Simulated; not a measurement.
# V2NO2 MXene monolayer in a perpendicular field, part 3 of 3

Wanted: the out-of-plane response of the V2NO2 MXene monolayer. A positive field points along +c.

Plane-wave DFT, PBE-D3(BJ), built-in PAW (set soft_1); PAW set soft_1.

So far. Step 3 (Single point, field 0): The work function of the upper face is 6.30 eV. Step 4 (Single point, field 0.1 V/Å): The dipole is 0.0215 e·Å.

## (5) Atoms held, field -0.1 V/Å

The input, input.yaml:

```yaml
crystal:
  lattice:
    - [2.8849505996, 0.0, 0.0]
    - [-1.4424752998, 2.4984405079, 0.0]
    - [0.0, 0.0, 22.3202000204]
  atoms:
    - { symbol: O, position: [0.3333333333, 0.6666666667, 0.403222193] }
    - { symbol: V, position: [0.6666666667, 0.3333333333, 0.448011783], spin: 0.12 }
    - { symbol: "N", position: [0.0, 0.0, 0.5] }
    - { symbol: V, position: [0.3333333333, 0.6666666667, 0.551988217], spin: 0.12 }
    - { symbol: O, position: [0.6666666667, 0.3333333333, 0.596777807] }
magnetization:
  spin_polarized: true
kpoints:
  mp_grid: { grid: [18, 18, 1] }
  band_path:
    path: [[0, 0, 0], [0.5, 0, 0], [0.33333333, 0.33333333, 0], [0, 0, 0]]
    npoints: 16
hamiltonian:
  xc: pbe
  dispersion: d3bj
  pseudopotentials: { kind: paw, paw: { folder: soft_1 } }
scf:
  occupations: { method: fermi_dirac, width: 0.02585 }
  convergence: { dr2_threshold: 1.0e-10 }
efield:
  axis: 3
  dipole_correction: true
  ramp_position: 0.9265
  ramp_width: 0.147
  amplitude: -0.1
output:
  write_potential: true
  write_density: true
  volumetric_format: npy
```

The run is started by

```
dft run input.yaml --threads 2 --pin off --max-ram 3072MiB --backend cpu --events-out ev --progress --plain --runs-dir out
```

Numbers of over 12 decimals in the logs are rounded to 6 here.

The log of the run:

```text
[...]
Crystal: 5 atoms, lattice volume = 160.881 Å³
Basis set: ecut = 420 eV, 3111 PW (Γ)
Bands: 27, of which v1, the nominal top of the filled ones, is band 22 counted from 1 (21 counted from 0)
Symmetry: 6 space group operations
k-points: 37 of 324 (time reversal used)
[...]
Starting moments: Σ|m| = 0.24 μB on 2 of 5 sites
[...]
k-point 1 ↑: bands = [... 18 lower, -3.0760, -3.0231, -1.4468, -1.3869, -0.5287, -0.1238, -0.0561, 1.0647, ... 1 higher]
  k-point 2 ↑: bands = [... 18 lower, -3.3858, -2.9167, -1.3682, -1.0700, -0.4634, -0.0335, 0.0920, 1.0324, ... 1 higher]
  k-point 36 ↓: bands = [... 18 lower, -4.4507, -4.3854, -0.6735, -0.5885, -0.0414, 0.4468, 0.9064, 1.0484, ... 1 higher]
[key lines of the parts left out:]
SCF converged after 33 iterations
Magnetization: 0.0070 μB (21.5035 up, 21.4965 down)
Free energy (F): -7348.492312 eV
Fermi energy:    -0.427262 eV
Dipole field:    D = -0.024226 V/Å  (p = -0.021539 e·Å, saw-weighted, corrected)
```

Wall time 82 s (2 threads of Arm Neoverse V1, shared host); peak memory 0.61 GiB; 2.7 min of CPU time.

The dipole is -0.0215 e·Å.

## (6) Response, atoms held

This step: plane-wave DFT, PBE-D3(BJ), built-in PAW (set soft_1); response to a field along the normal, atoms held; PAW set soft_1.

The dipoles give the slope, and the difference of two potentials shows where the field is screened.

This step gave:

- equivalent conductor thickness p/(ε₀AE): 5.407 Å
- distance between the outer atoms: 4.320 Å

Table of dipole of the cell by applied field:

| applied field (V/Å) | dipole of the cell (e·Å) |
| --- | --- |
| -0.1000 | -0.0215 |
| 0.0000 | -5.0e-7 |
| 0.1000 | 0.0215 |

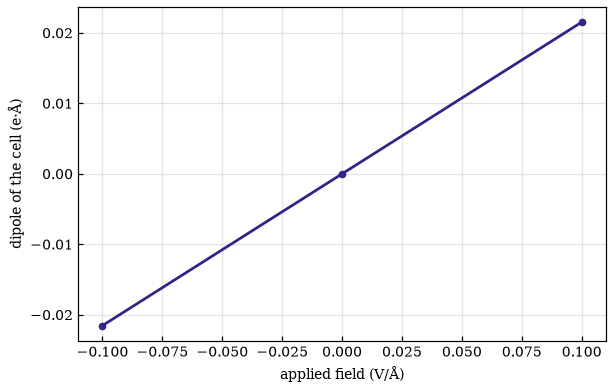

Dipole of the cell against applied field.

Total moment against applied field:

| applied field (V/Å) | total moment (μB) |
| --- | --- |
| -0.1000 | 0.00700 |
| 0.0000 | -1.2e-7 |
| 0.1000 | 0.00700 |

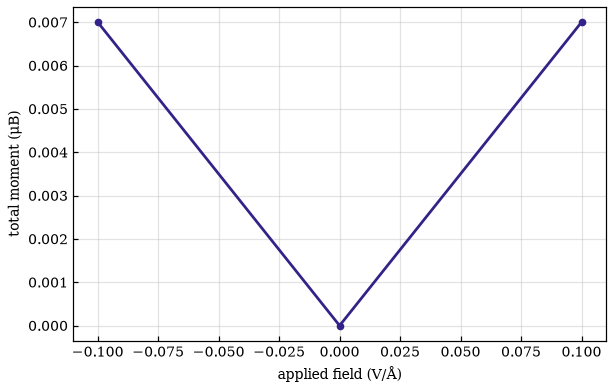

Total moment, plotted against applied field.

Local field over the applied field, running mean. From the potentials at -0.1 and 0.1 V/Å; running mean over 2.5 Å. The local field over applied field by z:

| z (Å) | local field over applied field |
| --- | --- |
| 5 | 1.000 |
| 6 | 0.993 |
| 7 | 0.929 |
| 8 | 0.661 |
| 9 | 0.303 |
| 10 | 0.0651 |
| 11 | 0.0141 |
| 12 | 0.0349 |
| 13 | 0.203 |
| 14 | 0.546 |
| 15 | 0.865 |
| 16 | 0.985 |
| 17 | 0.999 |
| 18 | 1.000 |

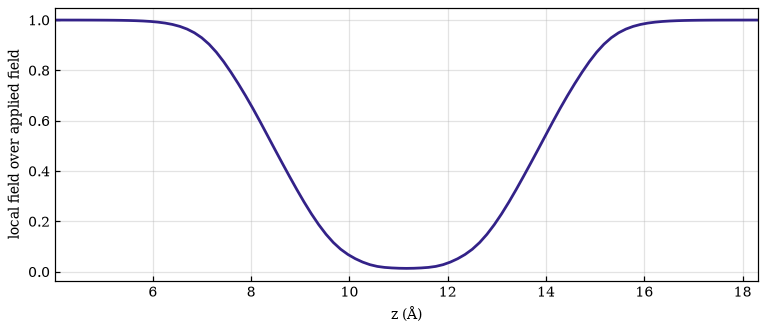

Local field over applied field, plotted against z.

Electrons, planar mean, per unit field. The induced electron density by z:

| z (Å) | induced electron density (e/Å³ per V/Å) |
| --- | --- |
| 6 | 2.3e-5 |
| 8 | 0.00273 |
| 10 | 4.2e-4 |
| 12 | -2.8e-5 |
| 14 | -0.00394 |
| 16 | -5.4e-5 |
| 18 | -2.7e-7 |

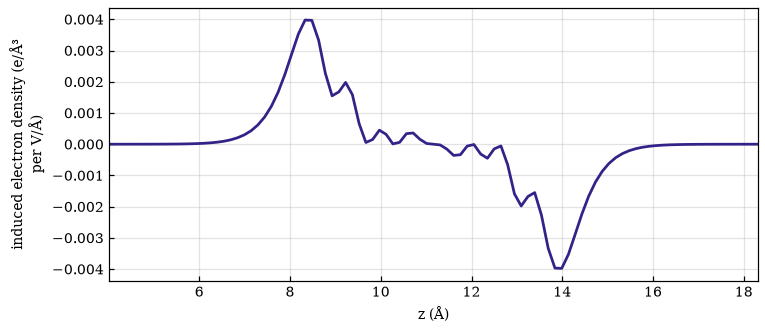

Induced electron density, plotted against z.

By hand: between -0.1 and 0.1 V/Å the dipole changes by 0.04307 e·Å, a slope of 0.2154 e·Å²/V. A perfect conductor of thickness t has p = ε₀AEt, so t = 180.95 × 0.2154 / 7.208 = 5.41 Å (e/ε₀ = 180.95 V·Å, A in Å²).

The induced dipole is that of a conductor 5.41 Å thick.

## (7) Summary of results

```yaml
gap_without_field: none
work_function_upper_face: 6.30 eV
equivalent_conductor_thickness_atoms_held: 5.41 Å
```

In words: The induced dipole equals that of a perfect conductor 5.41 Å thick, while the outer atoms lie 4.32 Å apart. There is no gap over 0.03 eV, with or without the field. The magnetic order is the one reached from the typed start; other orders were not compared. The MXene's terminations sit over the metal atoms of its far layer; the site over carbon or nitrogen, which some compounds prefer, was not run.

[Logs are printed without paths, hosts, clocks, repeated set-up lines and the standing remarks that a program may print on its own settings, such as how far it seeks lower states.]

[Hosts, paths, dates, database ids (printed as entryN), source tags and the programs' standing remarks are cut or masked in the printed files.]

[Maps of the electrostatic potential energy from the program leave out the sawtooth potential of an applied field or a dipole correction, so their vacuum need not be flat; planar profiles and work functions include it.]
